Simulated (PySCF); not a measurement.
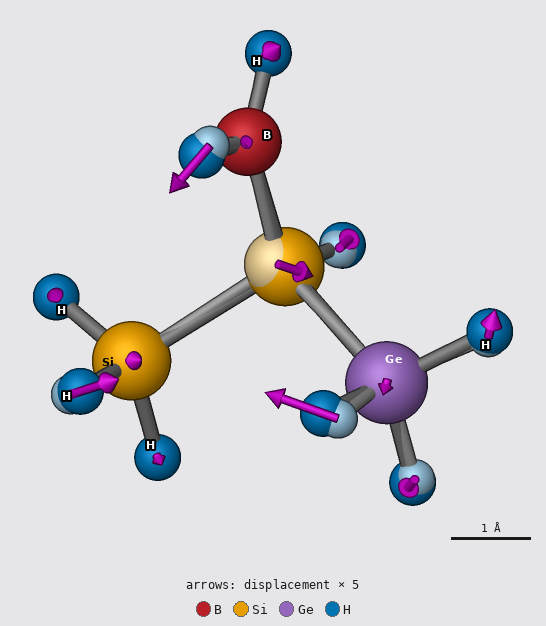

This is a relaxation of BGeSi$_{2}$H$_{9}$. The starting structure is drawn faded, the final one solid; purple arrows show the displacements, 5 times their true length. The two geometries are superimposed by the best rigid fit.

The picture is a ball-and-stick view, seen at a tilt.

The start comes from GFN2-xTB. Its atoms were then displaced at random by about 0.01 Å.

Method: PySCF 2.14.0, density-fitted response routines, PBE0-D3(BJ)/def2-SVP geometry optimisation, gas phase. 

### Which element moves most?

Hydrogen: up to 0.20 Å, against 0.12 Å for silicon.

### What happened in the run?

Over 6 geometry steps the energy falls by 0.310 eV. The largest move after the best rigid fit is that of an H atom, 0.20 Å. By element the largest moves are H 0.20 Å, Si 0.12 Å, Ge 0.04 Å, B 0.03 Å. Near-neighbour distances that change, for instance: Ge–H 1.460 → 1.541 Å, B–Si 1.924 → 1.994 Å, B–H 1.158 → 1.209 Å, H–Si 1.449 → 1.496 Å. Among the angles between lasting bonds that change: Ge–Si–H 102.2° → 109.0°, H–Ge–H 102.1° → 108.8°, B–Si–Si 114.6° → 108.8°. Cost: 57 s on 1 thread of Arm Neoverse V1, with other jobs on the host.
